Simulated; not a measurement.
**What a change does: single-point calculation on CH5GeNO**

System: CH5GeNO, SMILES O=C[NH][GeH3].
Method of run 1: RKS PBE0-D4/def2-TZVPP.

The geometry comes from this level: PBE0-D4/def2-TZVP. Text and figures count atoms from 1; the logs count them from 0 in places.

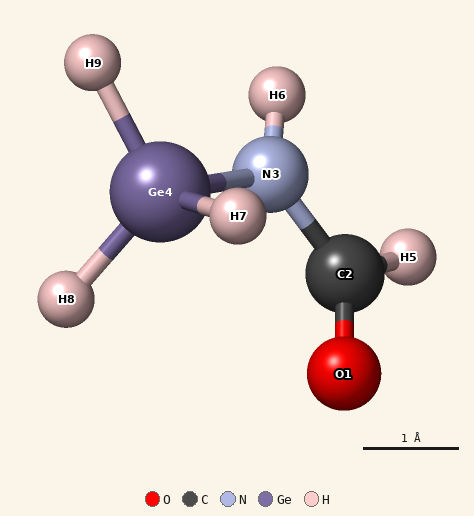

**Figure 1.** The structure (ball-and-stick view, seen at a tilt; atoms are numbered from 1 in the order of the input). Sticks mark near contacts. Bond lengths as drawn: C–H 1.11 Å, C–N 1.35 Å, C–O 1.21 Å, Ge–H 1.53 to 1.54 Å, Ge–N 1.87 Å and H–N 1.01 Å.

### Input, run 1
```yaml
crystal:
  periodic: [false, false, false]
  atoms:
    - {symbol: O, position_ang: [0.520751, 0.416651, -1.869897]}
    - {symbol: C, position_ang: [1.124216, 0.583598, -0.832296]}
    - {symbol: N, position_ang: [0.627771, 0.236067, 0.372985]}
    - {symbol: Ge, position_ang: [-1.070299, -0.538719, 0.439853]}
    - {symbol: H, position_ang: [2.132965, 1.036548, -0.801112]}
    - {symbol: H, position_ang: [1.195195, 0.409609, 1.186701]}
    - {symbol: H, position_ang: [-1.056548, -1.851736, -0.344879]}
    - {symbol: H, position_ang: [-2.098524, 0.452235, -0.108595]}
    - {symbol: H, position_ang: [-1.287228, -0.790553, 1.940139]}
basis:
  gaussian: {orbitals: def2-TZVPP}
hamiltonian: {xc: pbe0, dispersion: d4}
output: {orbitals: {seedname: orbitals}}
```

Hardware: 4 CPU threads, shared host.

### Output (run 1)
```
Functional definition: PBE0
  parameter a = 0.25
  parameter kappa = 0.804
  parameter beta = 0.06672455060314922
  exchange = (1 - a)*pbe_x(kappa = kappa, mu = beta*pi^2/3) + a*exact_x
  correlation = pbe_c(beta = beta)
1182 factors; their error is unknown
mean field evaluation 1: about -61157.0927 eV, gradient 6.1e1 eV
mean field evaluation 2: about -61147.3826 eV, gradient 9.2e1 eV
mean field evaluation 4: about -61163.2547 eV, gradient 8.2e0 eV
mean field evaluation 8: about -61163.6540 eV, gradient 3.6e-1 eV
mean field evaluation 16: about -61163.6541 eV, gradient 2.2e-5 eV
mean field -61163.65411513 eV, -2247.7228305171 hartree, gradient 2.2e-5 eV, S^2 0.000000; 0 other end points of the search recorded, 0 dependent functions left out
reference -61163.65414509 eV, -2247.7228316182 hartree; 29, 29 occupied and 182, 182 virtual orbitals, 1182 factors
Total energy: -61163.79308837 eV, -2247.7279376894 hartree
```

Run 2 used a changed input.

### The two runs side by side

```tsv
quantity	run 1	run 2
outcome	converged	converged
total energy (hartree)	−2247.727938	−2247.268581
HOMO (eV)	−7.66	−7.48
LUMO (eV)	0.31	0.56
basis functions	211	99
wall time (shared host)	4 s	2 s
```

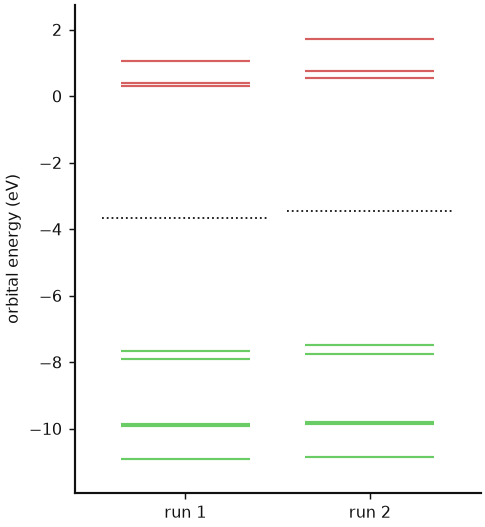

**Figure 2.** The five highest filled and three lowest empty orbital energies of the two runs; the dotted lines part filled from empty levels. The HOMO–LUMO gap is 7.98 eV in run 1 and 8.04 eV in run 2.

Which change of the input explains these differences?

The change (lines with − go, lines with + come):
```diff
-  gaussian: {orbitals: def2-TZVPP}
+  gaussian: {orbitals: def2-SVP}
```

The total energy of run 2 is 288.3 kcal/mol higher, which measures the change of settings and not a stability. The HOMO goes from −7.66 to −7.48 eV. The LUMO goes from 0.31 to 0.56 eV. The basis functions go from 211 to 99.

### Output (run 2)
```
Functional definition: PBE0
  parameter a = 0.25
  parameter kappa = 0.804
  parameter beta = 0.06672455060314922
  exchange = (1 - a)*pbe_x(kappa = kappa, mu = beta*pi^2/3) + a*exact_x
  correlation = pbe_c(beta = beta)
988 factors; integrals over basis functions are off by at most 1.3e-3 eV
mean field evaluation 1: about -61146.1196 eV, gradient 5.2e1 eV
mean field evaluation 2: about -61139.1877 eV, gradient 7.9e1 eV
mean field evaluation 4: about -61150.9946 eV, gradient 5.3e0 eV
mean field evaluation 8: about -61151.1542 eV, gradient 2.6e-1 eV
mean field evaluation 16: about -61151.1544 eV, gradient 2.1e-5 eV
mean field -61151.15438597 eV, -2247.2634739433 hartree, gradient 2.1e-5 eV, S^2 0.000000; 0 other end points of the search recorded, 0 dependent functions left out
reference -61151.15440999 eV, -2247.2634748260 hartree; 29, 29 occupied and 70, 70 virtual orbitals, 988 factors
Total energy: -61151.29335327 eV, -2247.2685808973 hartree
```

Hardware used for the timed runs behind this: 4 threads of Arm Neoverse V2 (where recorded). Some machines were shared with other jobs. The program was a development build.
